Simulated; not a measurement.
# 2H-MoS2 on TaC(111): work function and capacitance, part 3 of 6

Wanted: Δφ, ε and EOT of 2H-MoS2 on TaC(111).

Plane-wave DFT, PBE-D3(BJ), built-in PAW (set soft_1); PAW set soft_1 (the session's first sound run).

So far, work function, upper face (eV): step 2 (the bare metal) 4.69; step 3 (10 atoms, units 1) 4.72.

## Step 5: Single point, 10 atoms, units 1, field -0.1 V/Å

File input.yaml:

```yaml
crystal:
  lattice:
    - [3.18, 0.0, 0.0]
    - [-1.59, 2.753960784, 0.0]
    - [0.0, 0.0, 32.0363836415]
  atoms:
    - { symbol: Ta, position: [0.6666666667, 0.3333333333, 0.2809305851] }
    - { symbol: C, position: [0.0, 0.0, 0.3208528288] }
    - { symbol: Ta, position: [0.3333333333, 0.6666666667, 0.3607750726] }
    - { symbol: C, position: [0.6666666667, 0.3333333333, 0.4014306543] }
    - { symbol: Ta, position: [0.0, 0.0, 0.442496243] }
    - { symbol: C, position: [0.3333333333, 0.6666666667, 0.4810377596] }
    - { symbol: Ta, position: [0.6666666667, 0.3333333333, 0.5179785251] }
    - { symbol: S, position: [0.0, 1.0, 0.5738944077] }
    - { symbol: Mo, position: [0.6666666667, 0.3333333333, 0.6257779154] }
    - { symbol: S, position: [0.0, 1.0, 0.6740503854] }
kpoints:
  mp_grid: { grid: [12, 12, 1] }
hamiltonian:
  xc: pbe
  dispersion: d3bj
  pseudopotentials: { kind: paw, paw: { folder: soft_1 } }
scf:
  occupations: { method: fermi_dirac, width: 0.1 }
  convergence: { dr2_threshold: 1.0e-10 }
efield:
  axis: 3
  dipole_correction: true
  ramp_position: 0.916
  ramp_width: 0.1028
  amplitude: -0.1
output:
  write_potential: true
  write_density: true
  volumetric_format: npy
```

Started as:

```sh
$ dft run input.yaml --threads 4 --pin off --max-ram 8192MiB --backend cpu --events-out ev --progress --plain --runs-dir out
```

Numbers of over 12 decimals in the logs are rounded to 6 here.

What it wrote:

```text
[...]
Crystal: 10 atoms, lattice volume = 280.562 Å³
Basis set: ecut = 420 eV, 5519 PW (Γ)
Bands: 55, of which v1, the nominal top of the filled ones, is band 45 counted from 1 (44 counted from 0)
Symmetry: 6 space group operations
[...]
k-points: 19 of 144 (time reversal used)
[...]
SCF iter   1: F=—  HF=-47264.751471 eV  |F-HF|=—  |Δ(HF+E_count)|=         —  Δρ=9.02e-2  dr2=1.18e2  ethr=3.10e-3  p=-0.074 e·Å  D=-4.80e-2 V/Å  ΔV_dip=1.54 eV  dr2_dipole=1.35e1  V_vac-E_F(+/−)=5.67/6.95 eV  ⟨swp⟩=9.1  Hψ=5638  notcnv=0
[...]
SCF iter  15: F=-47254.861360 eV  HF=-47254.861360 eV  |F-HF|=1.46e-11  |Δ(HF+E_count)|=    0.00e0  Δρ=6.61e-8  dr2=2.61e-11  ethr=1.00e-12  p=-0.074 e·Å  D=-4.78e-2 V/Å  ΔV_dip=1.53 eV  dr2_dipole=2.32e-13  V_vac-E_F(+/−)=4.05/5.33 eV  ⟨swp⟩=6.5  Hψ=3218  notcnv=0
SCF 1 converged in 15 iterations: F = -47254.861360 eV  dr2 = 2.61e-11
[...]
SCF converged after 15 iterations
Free energy (F): -47254.861360 eV
[...]
Internal energy: -47254.714609 eV  (E = F + TS)
E sigma→0 (E₀):  -47254.787984 eV
Entropy (-TS):   -0.146751 eV (-14.675 meV/atom)
Fermi energy:    5.857750 eV
Dipole field:    D = -0.047804 V/Å  (p = -0.074119 e·Å, saw-weighted, corrected)
Work function:   not extracted (applied field tilts the vacuum); planar V_es + V_field profile in the machine report
[...]
--- Band table (eV; the first three rows and the last of 19) ---
  k-point 0: bands = [... 41 lower, 4.6871, 4.6871, 4.7774, 5.3073, 5.6816, 5.6816, 5.8717, 5.8717, ... 6 higher]
  k-point 1: bands = [... 41 lower, 4.3343, 4.7653, 4.8291, 5.3320, 5.4502, 5.6151, 6.0752, 6.2010, ... 6 higher]
  k-point 2: bands = [... 41 lower, 4.0652, 4.7334, 5.0288, 5.1284, 5.6528, 5.8241, 5.9981, 6.4828, ... 6 higher]
  k-point 18: bands = [... 41 lower, 5.1615, 5.3743, 5.4961, 5.7089, 6.1785, 6.6044, 7.1714, 7.2603, ... 6 higher]
```

Wall time 10 s (4 threads of Intel Xeon Platinum 8488C (Sapphire Rapids), shared host); peak memory 0.85 GiB; 40 s of CPU time.

Numbers from this step:

```
energy at zero smearing : -47254.7880 eV
dipole along the normal : -0.07412 e·Å
```

The dipole is -0.0741 e·Å.

## Step 6: Response with the atoms held, 10 atoms, units 1

This step: plane-wave DFT, PBE-D3(BJ), built-in PAW (set soft_1); a film on a metal in a field, atoms held; PAW set soft_1.

The two fields give this film's response with the atoms held: the electronic part.

Numbers from this step:

| Item | Value |
| --- | --- |
| equivalent conductor thickness p/(ε₀AE) | 15.65 Å |
| distance between the outer atoms | 12.59 Å |
| vacuum-equivalent thickness | -0.9952 Å |
| film thickness | 5.000 Å |

Local field over the applied field, running mean. From the potentials at -0.1 and 0.1 V/Å; running mean over 2.558 and then 6.263 Å. The local field over applied field by z:

| z (Å) | local field over applied field |
| --- | --- |
| 5.0 | 0.807 |
| 7.5 | 0.412 |
| 10.0 | 0.0671 |
| 12.5 | -9.8e-4 |
| 15.0 | -6.2e-5 |
| 17.5 | 0.00688 |
| 20.0 | 0.123 |
| 22.5 | 0.484 |
| 25.0 | 0.852 |

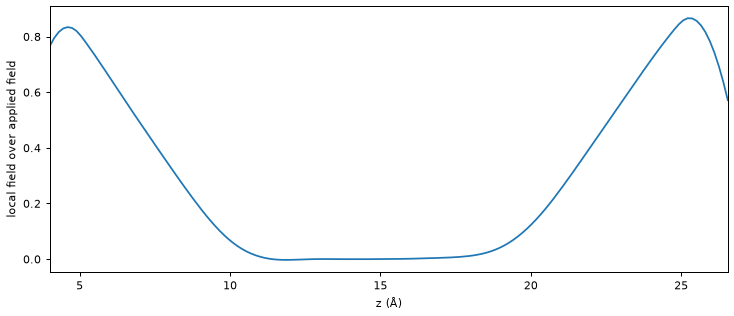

Local field over applied field, plotted against z.

Electrons, planar mean, per unit field. The induced electron density by z:

| z (Å) | induced electron density (e/Å³ per V/Å) |
| --- | --- |
| 5 | 1.6e-4 |
| 6 | 8.2e-4 |
| 7 | 0.00296 |
| 8 | 0.00261 |
| 9 | -4.3e-4 |
| 10 | 4.9e-5 |
| 11 | 2.2e-5 |
| 12 | -6.3e-6 |
| 13 | 6.1e-5 |
| 14 | 3.0e-5 |
| 15 | -3.8e-5 |
| 16 | -1.9e-5 |
| 17 | 4.2e-5 |
| 18 | -1.3e-4 |
| 19 | 9.9e-5 |
| 20 | -9.9e-4 |
| 21 | -3.0e-5 |
| 22 | -0.00152 |
| 23 | -0.00265 |
| 24 | -4.7e-4 |
| 25 | -5.9e-5 |
| 26 | -6.4e-6 |

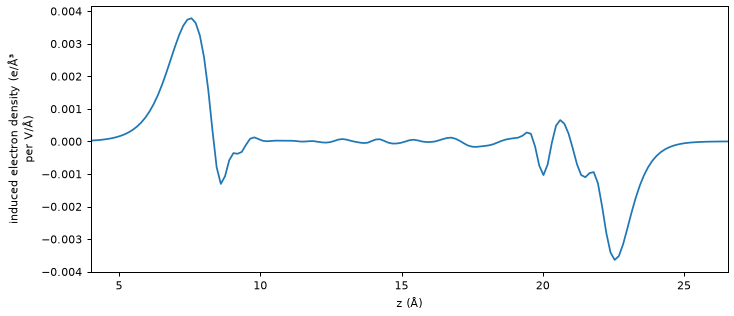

Induced electron density, plotted against z.

By hand: between -0.1 and 0.1 V/Å the dipole changes by 0.1514 e·Å, a slope of 0.7572 e·Å²/V. A perfect conductor of thickness t has p = ε₀AEt, so t = 180.95 × 0.7572 / 8.758 = 15.65 Å (e/ε₀ = 180.95 V·Å, A in Å²).

From the metal's top layer to the film's top atom it is 5.0 Å, gap included. Seen from far outside, the potential is that of a bare conductor whose surface lies 1.00 Å over the top atom: the vacuum-equivalent thickness, -1.00 Å.

## Step 7: Film on the metal, relaxed, 13 atoms, units 2

This step: plane-wave DFT, PBE-D3(BJ), built-in PAW (set soft_1); PAW set soft_1.

System of this step: 2 units of 2H-MoS2 on TaC(111). The cell holds 13 atoms: 4 Ta, 3 C, 4 S and 2 Mo. Its edges and angles: a = 3.180 Å, b = 3.180 Å, c = 38.299 Å, α = 90.0°, β = 90.0°, γ = 120.0°. Regions: metal, 7 atoms (4 Ta and 3 C); film, 6 atoms (4 S and 2 Mo). Vacuum lies along c.

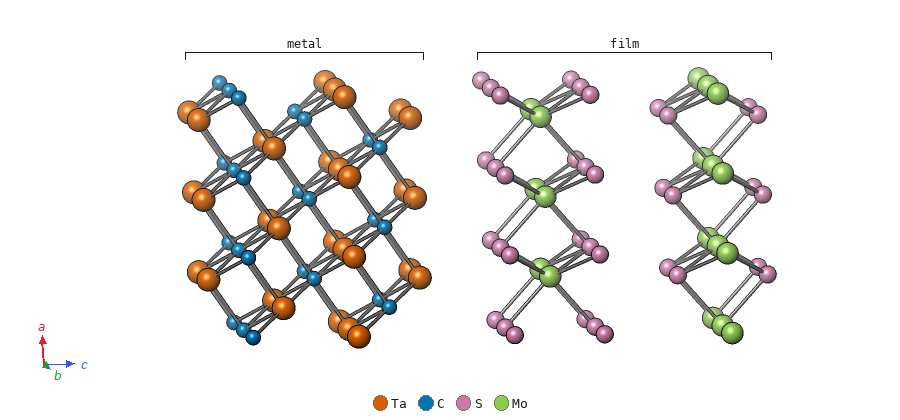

The cell of this step (tantalum orange, carbon blue, sulfur pink, molybdenum green). Bonds to atoms that aren't drawn are left out. 3×2×1 cells are drawn. Some periodic images of atoms are drawn too.

The next thickness, treated alike, to see whether the work function has settled and what the added layers screen.

File input.yaml:

```yaml
crystal:
  lattice:
    - [3.18, 0.0, 0.0]
    - [-1.59, 2.753960784, 0.0]
    - [0.0, 0.0, 38.2989813795]
  atoms:
    - { symbol: Ta, position: [0.66666667, 0.33333333, 0.234993195] }
    - { symbol: C, position: [0.0, 0.0, 0.2683874074] }
    - { symbol: Ta, position: [0.33333333, 0.66666667, 0.3017816197] }
    - { symbol: C, position: [0.66666667, 0.33333333, 0.3351758321] }
    - { symbol: Ta, position: [0.0, 0.0, 0.3685700444] }
    - { symbol: C, position: [0.33333333, 0.66666667, 0.4019642568] }
    - { symbol: Ta, position: [0.66666667, 0.33333333, 0.4353584692] }
    - { symbol: S, position: [3.3e-09, 0.9999999967, 0.5163005697] }
    - { symbol: Mo, position: [0.6666666733, 0.3333333267, 0.5588943622] }
    - { symbol: S, position: [3.3e-09, 0.9999999967, 0.6014881548] }
    - { symbol: S, position: [0.6666666733, 0.3333333267, 0.6798192198] }
    - { symbol: Mo, position: [3.3e-09, 0.9999999967, 0.7224130124] }
    - { symbol: S, position: [0.6666666733, 0.3333333267, 0.765006805] }
kpoints:
  mp_grid: { grid: [12, 12, 1] }
hamiltonian:
  xc: pbe
  dispersion: d3bj
  pseudopotentials: { kind: paw, paw: { folder: soft_1 } }
scf:
  occupations: { method: fermi_dirac, width: 0.1 }
  convergence: { dr2_threshold: 1.0e-09 }
efield:
  axis: 3
  dipole_correction: true
  ramp_position: 0.97
  ramp_width: 0.06
relax:
  f_tol: 0.01
  max_steps: 90
  constraints: [{ sites: [0, 1, 2] }]
output:
  dos: { projected: true, e_range: [-8, 6] }
  bader: true
  write_potential: true
  write_density: true
  volumetric_format: npy
  elf: true
```

What it wrote:

```text
[...]
Crystal: 13 atoms, lattice volume = 335.407 Å³
Basis set: ecut = 420 eV, 6583 PW (Γ), exchange–correlation on 48×48×512 points (8 copies of the dense FFT grid, shifted against one another)
Bands: 71, of which v1, the nominal top of the filled ones, is band 58 counted from 1 (57 counted from 0)
Symmetry: 6 space group operations
[...]
k-points: 19 of 144 (time reversal used)
[...]
SCF iter   1: F=—  HF=-54028.970701 eV  |F-HF|=—  |Δ(HF+E_count)|=         —  Δρ=8.99e-2  dr2=1.26e2  ethr=3.10e-3  p=-0.000 e·Å  D=-4.22e-8 V/Å  ΔV_dip=0.00 eV  dr2_dipole=2.47e1  V_vac-E_F(+/−)=6.30/6.30 eV  ⟨swp⟩=8.5  Hψ=6921  notcnv=0
[...]
SCF iter  20: F=-54017.790910 eV  HF=-54017.790910 eV  |F-HF|=4.44e-10  |Δ(HF+E_count)|=   1.25e-9  Δρ=2.59e-7  dr2=5.78e-10  ethr=1.00e-12  p=-0.006 e·Å  D=-3.50e-3 V/Å  ΔV_dip=0.13 eV  dr2_dipole=2.41e-11  V_vac-E_F(+/−)=4.88/4.75 eV  ⟨swp⟩=9.9  Hψ=8664  notcnv=0
SCF 1 converged in 20 iterations: F = -54017.790910 eV  dr2 = 5.78e-10
[...]
relax step   1: F+E_penalty+E_count = -54017.79090999 eV  Δ(F+E_penalty+E_count) = +0.000e0 eV  max|allowed force component| = 1.573e0 eV/Å  Δτ_max = 0.0000 Å  (20 SCF iters, accepted)
[...]
SCF iter  16: F=-54018.014375 eV  HF=-54018.014375 eV  |F-HF|=1.24e-10  |Δ(HF+E_count)|=  2.40e-10  Δρ=1.43e-7  dr2=2.58e-10  ethr=1.00e-12  p=-0.001 e·Å  D=-3.06e-4 V/Å  ΔV_dip=0.01 eV  dr2_dipole=3.67e-12  V_vac-E_F(+/−)=4.76/4.75 eV  ⟨swp⟩=8.2  Hψ=8911  notcnv=0
SCF 2 converged in 16 iterations: F = -54018.014375 eV  dr2 = 2.58e-10
relax step   2: F+E_penalty+E_count = -54018.01437550 eV  Δ(F+E_penalty+E_count) = -2.235e-1 eV  max|allowed force component| = 1.403e0 eV/Å  Δτ_max = 0.1939 Å  (16 SCF iters, accepted)
[...]
SCF iter  15: F=-54018.157963 eV  HF=-54018.157963 eV  |F-HF|=1.96e-10  |Δ(HF+E_count)|=  2.26e-10  Δρ=1.26e-7  dr2=2.00e-10  ethr=1.00e-12  p=-0.001 e·Å  D=-7.02e-4 V/Å  ΔV_dip=0.03 eV  dr2_dipole=3.53e-11  V_vac-E_F(+/−)=4.78/4.75 eV  ⟨swp⟩=9.4  Hψ=8017  notcnv=0
SCF 3 converged in 15 iterations: F = -54018.157963 eV  dr2 = 2.00e-10
relax step   3: F+E_penalty+E_count = -54018.15796254 eV  Δ(F+E_penalty+E_count) = -1.436e-1 eV  max|allowed force component| = 2.898e-1 eV/Å  Δτ_max = 0.1959 Å  (15 SCF iters, accepted)
[... from here on, the SCF cycles and remarks between the steps are left out ...]
relax step   4: F+E_penalty+E_count = -54018.23601655 eV  Δ(F+E_penalty+E_count) = -7.805e-2 eV  max|allowed force component| = 3.750e-1 eV/Å  Δτ_max = 0.1950 Å  (13 SCF iters, accepted)
relax step   5: F+E_penalty+E_count = -54018.34268468 eV  Δ(F+E_penalty+E_count) = -1.067e-1 eV  max|allowed force component| = 5.368e-1 eV/Å  Δτ_max = 0.1950 Å  (12 SCF iters, accepted)
relax step   6: F+E_penalty+E_count = -54018.43590382 eV  Δ(F+E_penalty+E_count) = -9.322e-2 eV  max|allowed force component| = 6.674e-1 eV/Å  Δτ_max = 0.2000 Å  (16 SCF iters, accepted)
relax step   7: F+E_penalty+E_count = -54018.60348640 eV  Δ(F+E_penalty+E_count) = -1.676e-1 eV  max|allowed force component| = 7.811e-1 eV/Å  Δτ_max = 0.1993 Å  (13 SCF iters, accepted)
relax step   8: F+E_penalty+E_count = -54018.75513981 eV  Δ(F+E_penalty+E_count) = -1.517e-1 eV  max|allowed force component| = 5.300e-1 eV/Å  Δτ_max = 0.1948 Å  (13 SCF iters, accepted)
relax step   9: F+E_penalty+E_count = -54018.82299772 eV  Δ(F+E_penalty+E_count) = -6.786e-2 eV  max|allowed force component| = 4.983e-1 eV/Å  Δτ_max = 0.1949 Å  (13 SCF iters, accepted)
relax step  10: F+E_penalty+E_count = -54018.86647680 eV  Δ(F+E_penalty+E_count) = -4.348e-2 eV  max|allowed force component| = 2.073e-1 eV/Å  Δτ_max = 0.1908 Å  (16 SCF iters, accepted)
relax step  11: F+E_penalty+E_count = -54018.89402123 eV  Δ(F+E_penalty+E_count) = -2.754e-2 eV  max|allowed force component| = 6.644e-2 eV/Å  Δτ_max = 0.1937 Å  (15 SCF iters, accepted)
relax step  12: F+E_penalty+E_count = -54018.91912002 eV  Δ(F+E_penalty+E_count) = -2.510e-2 eV  max|allowed force component| = 5.316e-2 eV/Å  Δτ_max = 0.1962 Å  (13 SCF iters, accepted)
relax step  13: F+E_penalty+E_count = -54018.93890476 eV  Δ(F+E_penalty+E_count) = -1.978e-2 eV  max|allowed force component| = 6.331e-2 eV/Å  Δτ_max = 0.1935 Å  (12 SCF iters, accepted)
relax step  14: F+E_penalty+E_count = -54018.94996250 eV  Δ(F+E_penalty+E_count) = -1.106e-2 eV  max|allowed force component| = 4.971e-2 eV/Å  Δτ_max = 0.1937 Å  (12 SCF iters, accepted)
relax step  15: F+E_penalty+E_count = -54018.95101615 eV  Δ(F+E_penalty+E_count) = -1.054e-3 eV  max|allowed force component| = 2.470e-2 eV/Å  Δτ_max = 0.0413 Å  (11 SCF iters, accepted)
SCF iter   1: F=—  HF=-54018.951997 eV  |F-HF|=—  |Δ(HF+E_count)|=         —  Δρ=1.43e-3  dr2=4.72e-3  ethr=4.30e-5  p=-0.002 e·Å  D=-9.37e-4 V/Å  ΔV_dip=0.04 eV  dr2_dipole=9.45e-5  V_vac-E_F(+/−)=4.79/4.76 eV  ⟨swp⟩=3.3  Hψ=3500  notcnv=0
[...]
SCF iter   9: F=-54018.951129 eV  HF=-54018.951129 eV  |F-HF|=1.07e-9  |Δ(HF+E_count)|=   4.35e-9  Δρ=3.96e-7  dr2=9.69e-10  ethr=1.00e-12  p=-0.002 e·Å  D=-9.40e-4 V/Å  ΔV_dip=0.04 eV  dr2_dipole=1.59e-10  V_vac-E_F(+/−)=4.79/4.76 eV  ⟨swp⟩=9.1  Hψ=10797  notcnv=0
SCF 16 converged in 9 iterations: F = -54018.951129 eV  dr2 = 9.69e-10
relax step  16: F+E_penalty+E_count = -54018.95112863 eV  Δ(F+E_penalty+E_count) = -1.125e-4 eV  max|allowed force component| = 8.028e-3 eV/Å  Δτ_max = 0.0278 Å  (9 SCF iters, accepted)
[...]
SCF converged after 9 iterations
Free energy (F): -54018.951129 eV
[...]
Internal energy: -54018.804630 eV  (E = F + TS)
E sigma→0 (E₀):  -54018.877879 eV
Entropy (-TS):   -0.146498 eV (-11.269 meV/atom)
Fermi energy:    6.678410 eV
Dipole field:    D = -0.000927 V/Å  (p = -0.001719 e·Å, saw-weighted, corrected)
Work function:   Φ+ = 4.7910 eV   Φ− = 4.7555 eV
[...]
--- Forces (eV/Å), atoms counted from 1 ---
  atom   1  Ta     0.00000000     0.00000000     2.04496637
  atom   2  C     -0.00000000    -0.00000000    -1.15141651
  atom   3  Ta    -0.00000000    -0.00000000    -0.89112975
  atom   4  C      0.00000000    -0.00000000     0.00162668
  atom   5  Ta    -0.00000000     0.00000000    -0.00639852
  atom   6  C      0.00000000     0.00000000     0.00247648
  atom   7  Ta     0.00000000    -0.00000000     0.00035369
  atom   8  S      0.00000000     0.00000000    -0.00221476
  atom   9  Mo     0.00000000     0.00000000     0.00490694
  atom  10  S      0.00000000     0.00000000    -0.00802814
  atom  11  S      0.00000000    -0.00000000     0.00669001
  atom  12  Mo     0.00000000    -0.00000000     0.00116876
  atom  13  S     -0.00000000    -0.00000000    -0.00299317
  max |Σ_I F_I| component: 8.08e-6 eV/Å
--- Band table (eV; the first three rows and the last of 19) ---
  k-point 0: bands = [... 54 lower, 5.5053, 5.5114, 6.0229, 6.1315, 6.4998, 6.4998, 6.6905, 6.6905, ... 9 higher]
  k-point 1: bands = [... 54 lower, 5.5819, 5.5920, 5.8378, 6.1744, 6.2752, 6.4341, 6.8997, 7.0202, ... 9 higher]
  k-point 2: bands = [... 54 lower, 5.3340, 5.5488, 5.8440, 5.9474, 6.4946, 6.6432, 6.8265, 7.3023, ... 9 higher]
  k-point 18: bands = [... 54 lower, 5.9816, 6.1741, 6.3162, 6.5316, 6.9826, 7.1797, 7.4229, 7.9610, ... 9 higher]
--- Relaxed structure (16 steps of the walk, 16 accepted, 0 SCFs on fresh bases) ---
  F+E_penalty+E_count = -54018.95112863 eV   max|allowed force component| = 8.028e-3 eV/Å
  atoms:
    - { symbol: Ta, position: [0.666667, 0.333333, 0.234993] }
    - { symbol: C, position: [-7.047390718080501e-17, 1.708035444770488e-17, 0.2683874074] }
    - { symbol: Ta, position: [0.333333, 0.666667, 0.301782] }
    - { symbol: C, position: [0.666667, 0.333333, 0.335792] }
    - { symbol: Ta, position: [-6.696353805079607e-17, 1.708035444770091e-17, 0.370145] }
    - { symbol: C, position: [0.333333, 0.666667, 0.402372] }
    - { symbol: Ta, position: [0.666667, 0.333333, 0.433272] }
    - { symbol: S, position: [0.0, 1.0, 0.480013] }
    - { symbol: Mo, position: [0.666667, 0.333333, 0.523246] }
    - { symbol: S, position: [0.0, 1.0, 0.563561] }
    - { symbol: S, position: [0.666667, 0.333333, 0.639043] }
    - { symbol: Mo, position: [0.0, 1.0, 0.679692] }
    - { symbol: S, position: [0.666667, 0.333333, 0.720384] }
--- Bader charges: 13 sites ---
  site symbol  charge [e]  shift [e]
     0     Ta      0.9475     0.0043
     1      C     -1.9125     0.0086
     2     Ta      1.9069     0.0083
     3      C     -1.8832     0.0080
     4     Ta      1.9149     0.0080
     5      C     -1.9286     0.0082
     6     Ta      1.5850     0.0073
     7      S     -1.1216     0.0044
     8     Mo      1.0899     0.0027
     9      S     -0.5952     0.0014
    10      S     -0.6200     0.0014
    11     Mo      1.2351     0.0029
    12      S     -0.6184     0.0014
  estimated error of the sums over rays = 6.7e-4 e
```

Run time: 3.2 min. Hardware: 4 threads; peak memory 1.2 GiB.

(Part 3 of 6 ends here.)

[Logs are printed without paths, hosts, clocks, repeated set-up lines and the standing remarks that a program may print on its own settings, such as how far it seeks lower states.]

[Hosts, paths, dates, database ids (printed as entryN), source tags and the programs' standing remarks are cut or masked in the printed files.]

[Maps of the electrostatic potential energy from the program leave out the sawtooth potential of an applied field or a dipole correction, so their vacuum need not be flat; planar profiles and work functions include it.]
